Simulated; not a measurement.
# Bands of 1T-SnCl₂ monolayer along high-symmetry lines in an electric field

1T-SnCl₂ monolayer, with a = 4.230 Å in the plane. A PBE calculation by the program (a plane-wave cutoff of 420 eV and 18 × 18 × 1 k-points). The field stands at right angles to the layer. Each panel has its zero at its own valence-band top.

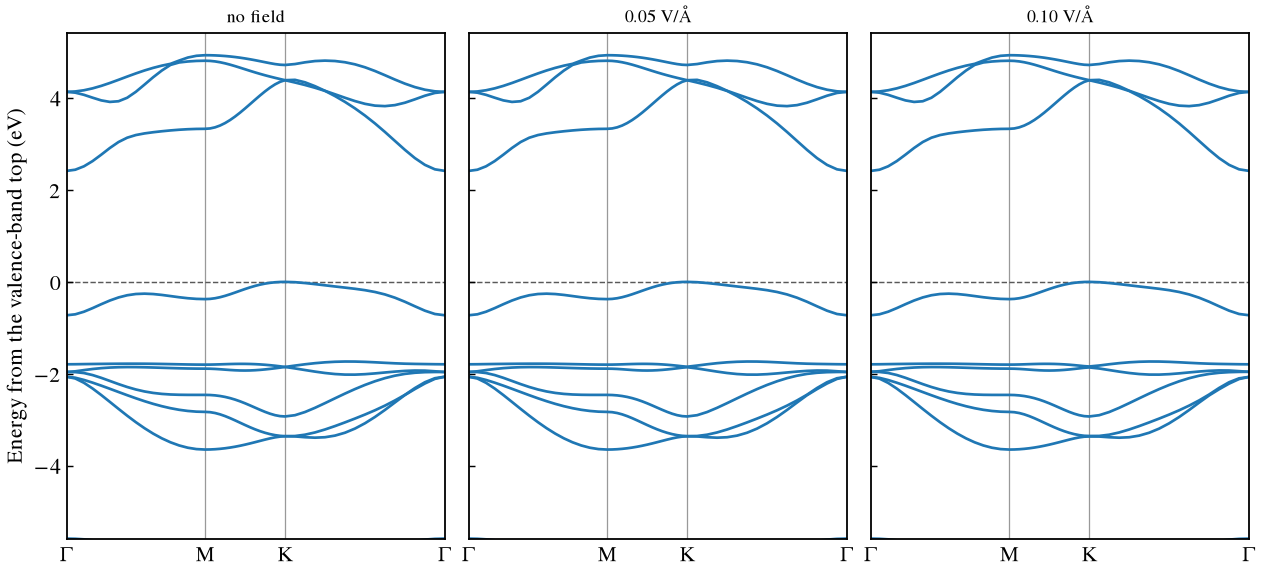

```
   field  gap on the path (eV)  smallest vertical gap (eV)  valence top  conduction bottom
no field                  2.42                        3.14            K                  Γ
0.05 V/Å                  2.42                        3.14            K                  Γ
0.10 V/Å                  2.42                        3.14            K                  Γ
```

The gap on this path changes by less than 0.01 eV. Gaps from PBE tend to fall short of measured ones, often by a third or more. Spin–orbit coupling is left out.

Run times and hardware (PBE-D3(BJ), SnCl2, 3 atoms, k-mesh 18×18×1, cutoff 420 eV), all on 2 threads of Arm Neoverse V1, shared host:

| run | runs | wall time |
| --- | --- | --- |
| SCF, bands and DOS | 1 | 28 s |
| SCF and bands | 2 | 21 s each |
